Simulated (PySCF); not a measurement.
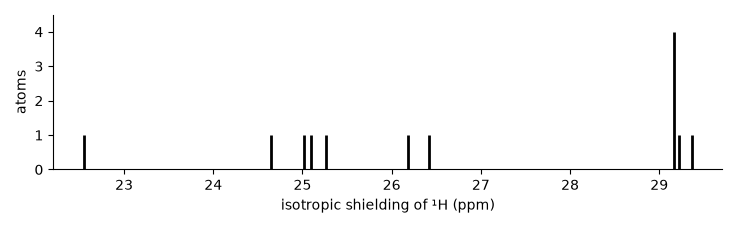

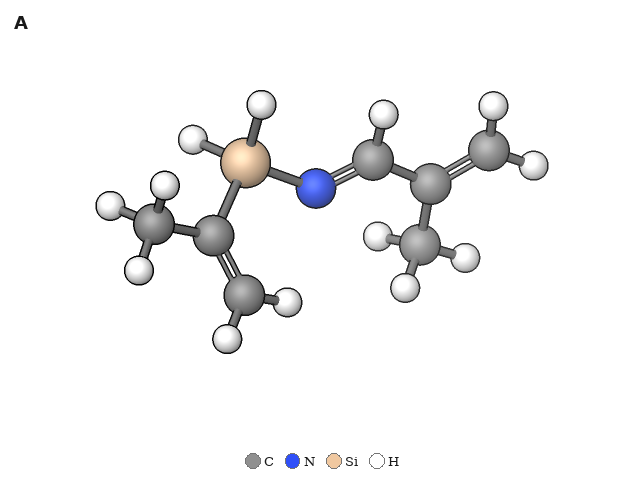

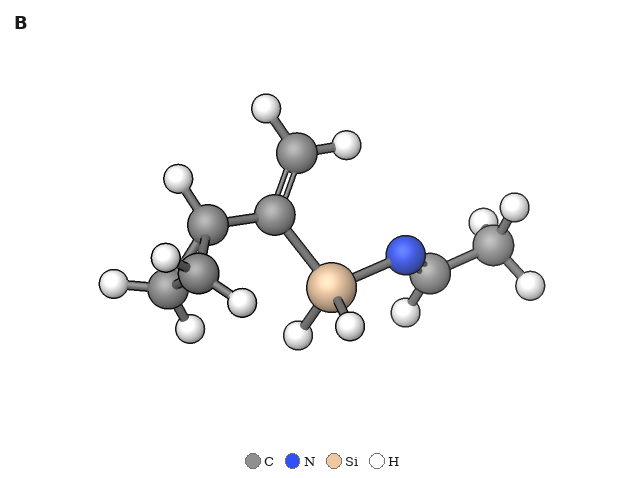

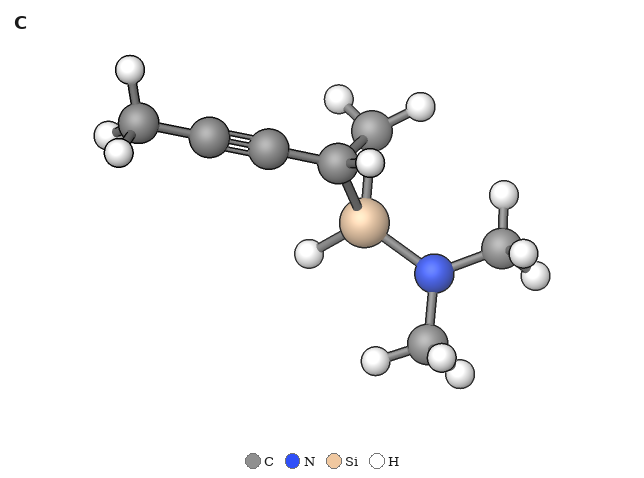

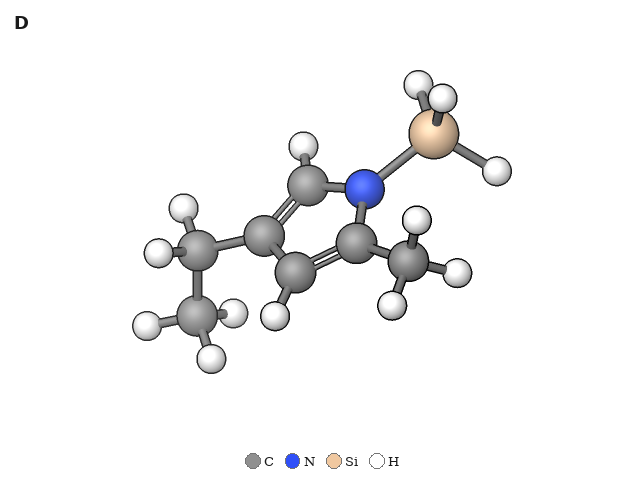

The sticks are computed shieldings of one of the molecules, for one fixed geometry (PBE0-D3(BJ)/def2-SVP) with near-equal lines merged to their mean. Low shielding means a high chemical shift. Method: GIAO PBE0/pcSseg-1 NMR shielding, non-relativistic, IEF-PCM acetonitrile (PySCF 2.14.0).

Which molecule gives this pattern?

Answer. A, `C=C(C)/C=N/[SiH2]C(=C)C`. Its 13 H atoms give lines at 22.55, 24.64, 25.02, 25.09, 25.27, 26.18, 26.42, 29.16 (4 atoms), 29.22, 29.37 ppm.

Time and hardware: 4 timed runs behind this (PBE0/pcSseg-1 NMR shielding; inputs of 22 atoms) needed 92 to 95 s of wall time each, on one thread of Arm Neoverse N1. The hosts were shared, so the times are rough.
